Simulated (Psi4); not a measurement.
# CHBr2F (dibromofluoromethane) at SVWN5/6-31G(d) (spherical functions)

Aim: the energy change on altering one bond length of CHBr2F (dibromofluoromethane) at SVWN5/6-31G* (spherical functions), from 2 runs. Input form: a Python script.

The results are computed with Psi4 1.11.

## (1) The structure to begin with

CHBr2F has 5 atoms, charge 0, and is taken as a singlet. SMILES: `FC(Br)Br`. The coordinates come from a PBE0-D4/def2-TZVP relaxation.

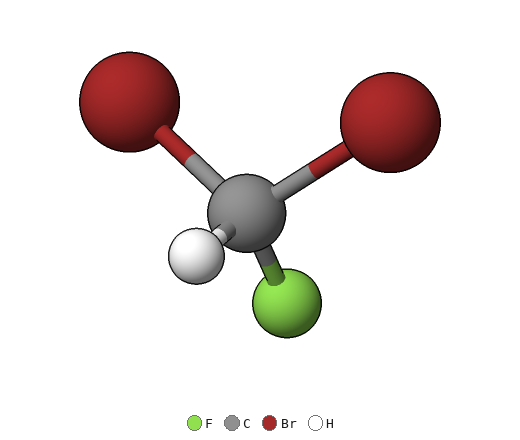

The structure, seen from a chosen angle (fluorine green, carbon grey, bromine red, hydrogen white).

## (2) Energy and gradient at SVWN5/6-31G(d) (spherical functions)

chbr2f.xyz

```xyz
5
CHBr2F
F     -0.600920    -0.184840     1.263390
C     -0.045380     0.120690     0.085480
Br     1.772910    -0.516240     0.041810
Br    -1.107080    -0.618300    -1.342960
H     -0.019530     1.198700    -0.047720
```

chbr2f.py

```python
import psi4

psi4.set_memory(2200000000)
psi4.set_num_threads(1)
psi4.core.set_output_file('output.dat', False)

with open('chbr2f.xyz') as f:
    atoms = ''.join(f.readlines()[2:])
mol = psi4.geometry('0 1\n' + atoms + 'symmetry c1\nno_reorient\nno_com')

psi4.set_options({
    'basis': '6-31G*',
    'puream': True,
    'e_convergence': 1e-09,
    'd_convergence': 1e-08,
    'scf_type': 'pk',
    'dft_radial_points': 99,
    'dft_spherical_points': 590,
})

result = psi4.gradient('scf', dft_functional={"name": "SVWN5", "x_functionals": {"LDA_X": {}}, "c_functionals": {"LDA_C_VWN": {}}}, molecule=mol)
print('gradient / Eh bohr^-1')
print(result.np.round(6))
for k, v in sorted(psi4.core.scalar_variables().items()):
    print(f'{k:45s} {v:18.10f}')
```

Run with:

```sh
$ python chbr2f.py
```

output.dat:

```text
[...]
  Running in c1 symmetry.
[...]
  Nuclear repulsion =  483.601908920114113
[...]
  Multiplicity = 1
[...]
  Nalpha       = 43
  Nbeta        = 43
[...]
    Number of basis functions: 94
[...]
   @RKS iter   1: -5277.51573719119642   -2.22134e+00   2.30518e-02 DIIS/ADIIS
[...]
   @RKS iter  11: -5278.14660890194682   -9.00400e-11   6.55700e-09 DIIS
[...]
    Orbital Energies [Eh]
    ---------------------
    Doubly Occupied:
       1A   -480.160190     2A   -480.160184     3A    -61.747118
       4A    -61.747103     5A    -55.726336     6A    -55.726330
       7A    -55.721833     8A    -55.721831     9A    -55.721749
      10A    -55.721748    11A    -24.139143    12A     -9.968552
      13A     -8.408793    14A     -8.408783    15A     -6.308628
      16A     -6.308610    17A     -6.294332    18A     -6.294326
      19A     -6.294074    20A     -6.294073    21A     -2.511738
      22A     -2.511711    23A     -2.507998    24A     -2.507960
      25A     -2.507802    26A     -2.507771    27A     -2.497128
      28A     -2.497127    29A     -2.497124    30A     -2.497124
      31A     -1.154351    32A     -0.790414    33A     -0.734218
      34A     -0.612285    35A     -0.511171    36A     -0.468528
[...]
  @RKS Final Energy: -5278.14660890194682
   => Energetics <=
    Nuclear Repulsion Energy =            483.6019089201141128
    One-Electron Energy =               -8317.7051091097800963
    Two-Electron Energy =                2746.6834594262691098
    DFT Exchange-Correlation Energy =    -190.7268681385500599
    Empirical Dispersion Energy =           0.0000000000000000
    VV10 Nonlocal Energy =                  0.0000000000000000
    Total Energy =                      -5278.1466089019468200
[...]
 Multipole Moments:
 ------------------------------------------------------------------------------------
     Multipole            Electronic (a.u.)      Nuclear  (a.u.)        Total (a.u.)
 ------------------------------------------------------------------------------------
 L = 1.  Multiply by 2.5417464519 to convert [e a0] to [Debye]
 Dipole X            :        -33.2693485           33.2666631           -0.0026854
 Dipole Y            :         75.0298304          -74.5489776            0.4808529
 Dipole Z            :         63.6625550          -63.6924254           -0.0298704
 Magnitude           :                                                    0.4817872
[...]
  -Total Gradient:
     Atom            X                  Y                   Z
    ------   -----------------  -----------------  -----------------
       1       -0.002267766679     0.000396736260     0.004687447450
       2        0.003819250566     0.006957320254    -0.008457901151
       3       -0.001945288156     0.001043495775    -0.000048092489
       4        0.001189273453     0.001154443494     0.001459221415
       5       -0.000790661920    -0.009558367245     0.002349796213
[...]
```

The script printed:

```text
gradient / Eh bohr^-1
[[-2.268e-03  3.970e-04  4.687e-03]
 [ 3.819e-03  6.957e-03 -8.458e-03]
 [-1.945e-03  1.043e-03 -4.800e-05]
 [ 1.189e-03  1.154e-03  1.459e-03]
 [-7.910e-04 -9.558e-03  2.350e-03]]
CURRENT ENERGY                                  -5278.1466089019
CURRENT REFERENCE ENERGY                        -5278.1466089019
DD SOLVATION ENERGY                                 0.0000000000
DFT FUNCTIONAL TOTAL ENERGY                     -5278.1466089019
DFT TOTAL ENERGY                                -5278.1466089019
DFT VV10 ENERGY                                     0.0000000000
DFT XC ENERGY                                    -190.7268681386
GRID ELECTRONS ALPHA                               42.9999998951
GRID ELECTRONS BETA                                42.9999998951
GRID ELECTRONS TOTAL                               85.9999997903
NUCLEAR REPULSION ENERGY                          483.6019089201
ONE-ELECTRON ENERGY                             -8317.7051091098
PCM POLARIZATION ENERGY                             0.0000000000
PE ENERGY                                           0.0000000000
SCF ITERATION ENERGY                            -5278.1466089019
SCF ITERATIONS                                     11.0000000000
SCF TOTAL ENERGY                                -5278.1466089019
TWO-ELECTRON ENERGY                              2746.6834594263
XC GRID RADIAL POINTS                              99.0000000000
XC GRID SPHERICAL POINTS                          590.0000000000
XC GRID TOTAL POINTS                           271721.0000000000
```

Run time: 12 s. Hardware: 1 thread of Intel Xeon 6975P-C (Granite Rapids), shared host; peak memory 0.51 GiB.

## (3) The distorted shape, same level

chbr2f.xyz

```xyz
5
CHBr2F
F      0.248441     0.406353     2.406143
C      0.803981     0.711883     1.228233
Br     2.622271     0.074953     1.184563
Br    -1.107080    -0.618300    -1.342960
H      0.829831     1.789893     1.095033
```

chbr2f.py

```python
import psi4

psi4.set_memory('2200 MB')
psi4.set_num_threads(1)
psi4.core.set_output_file('output.dat', False)

with open('chbr2f.xyz') as f:
    atoms = ''.join(f.readlines()[2:])
mol = psi4.geometry('0 1\n' + atoms + 'symmetry c1')

psi4.set_options({
    'basis': '6-31G*',
    'reference': 'rks',
    'puream': True,
    'e_convergence': 1e-09,
    'd_convergence': 1e-08,
    'scf_type': 'pk',
    'dft_radial_points': 99,
    'dft_spherical_points': 590,
})

energy_value, wavefunction = psi4.gradient("scf", dft_functional={"name": "SVWN5", "x_functionals": {"LDA_X": {}}, "c_functionals": {"LDA_C_VWN": {}}}, return_wfn=True)
psi4.oeprop(wavefunction, "LOWDIN_CHARGES", "MAYER_INDICES", "WIBERG_LOWDIN_INDICES", title="SCF")
print('gradient / Eh bohr^-1')
print(energy_value.np.round(6))
print(f'energy = {wavefunction.energy():.10f} Eh')
```

Run with:

```sh
$ python chbr2f.py
```

output.dat (excerpt; [...] marks lines left out):

```text
[...]
  Running in c1 symmetry.
[...]
  Nuclear repulsion =  373.215254142651020
[...]
  Multiplicity = 1
[...]
  Nalpha       = 43
  Nbeta        = 43
[...]
    Number of basis functions: 94
[...]
   @RKS iter   1: -5277.17916168044303   -2.27065e+00   2.35719e-02 DIIS/ADIIS
[...]
   @RKS iter  31: -5278.03312781732711   -1.81899e-11   4.67382e-09 DIIS
[...]
  @RKS Final Energy: -5278.03312781732711
   => Energetics <=
    Nuclear Repulsion Energy =            373.2152541426510197
    One-Electron Energy =               -8096.6204787317965383
    Two-Electron Energy =                2635.9000348269833012
    DFT Exchange-Correlation Energy =    -190.5279380551655777
    Empirical Dispersion Energy =           0.0000000000000000
    VV10 Nonlocal Energy =                  0.0000000000000000
    Total Energy =                      -5278.0331278173271130
[...]
 Multipole Moments:
 ------------------------------------------------------------------------------------
     Multipole            Electronic (a.u.)      Nuclear  (a.u.)        Total (a.u.)
 ------------------------------------------------------------------------------------
 L = 1.  Multiply by 2.5417464519 to convert [e a0] to [Debye]
 Dipole X            :          1.6003997           -0.2550986            1.3453012
 Dipole Y            :         -2.6851192            3.6696322            0.9845129
 Dipole Z            :         -3.1002816            4.4478058            1.3475242
 Magnitude           :                                                    2.1435770
[...]
  -Total Gradient:
     Atom            X                  Y                   Z
    ------   -----------------  -----------------  -----------------
       1       -0.001961305649    -0.000085416756     0.036401600432
       2       -0.021706626098     0.020661957279    -0.043663315506
       3        0.024349894692    -0.000963719467     0.008087394692
       4       -0.013323303901    -0.009627665248    -0.017928994076
       5        0.012639864607    -0.009978795316     0.017100989938
[...]
```

Standard output:

```text
gradient / Eh bohr^-1
[[-1.9610e-03 -8.5000e-05  3.6402e-02]
 [-2.1707e-02  2.0662e-02 -4.3663e-02]
 [ 2.4350e-02 -9.6400e-04  8.0870e-03]
 [-1.3323e-02 -9.6280e-03 -1.7929e-02]
 [ 1.2640e-02 -9.9790e-03  1.7101e-02]]
energy = -5278.0331278173 Eh
```

It took 15 s on 1 thread of Intel Xeon 6975P-C (Granite Rapids), shared host; peak memory 0.49 GiB.

## (4) Outcome

At SVWN5/6-31G* (spherical functions):

| quantity | value |
| --- | --- |
| first shape: total energy | -5278.14661 Eh |
| first shape: dipole moment | 1.22 D |
| first shape: HOMO energy | -7.10 eV |
| first shape: LUMO energy | -2.35 eV |
| first shape: HOMO–LUMO gap | 4.74 eV |
| first shape: largest force on an atom | 0.596 eV/Å |
| distorted shape: total energy | -5278.03313 Eh |
| distorted shape: dipole moment | 5.45 D |
| distorted shape: HOMO energy | -6.14 eV |
| distorted shape: LUMO energy | -6.10 eV |
| distorted shape: HOMO–LUMO gap | 0.04 eV |
| distorted shape: largest force on an atom | 2.723 eV/Å |
| energy change with the C2–Br4 bond stretched from 1.927 to 3.469 Å | 3.088 eV |

One bond (distorted shape) is far stretched, which a spin-restricted single reference describes badly; a broken-symmetry solution may lie lower. With the C2–Br4 bond stretched from 1.927 to 3.469 Å the energy rises by 3.09 eV (71 kcal/mol). The first shape isn't relaxed at this level, so the change isn't measured from a minimum. A restricted reference can't describe the breaking bond well at this length. The largest force (first shape) is 0.60 eV/Å: the shape isn't a stationary point for this species at this level.
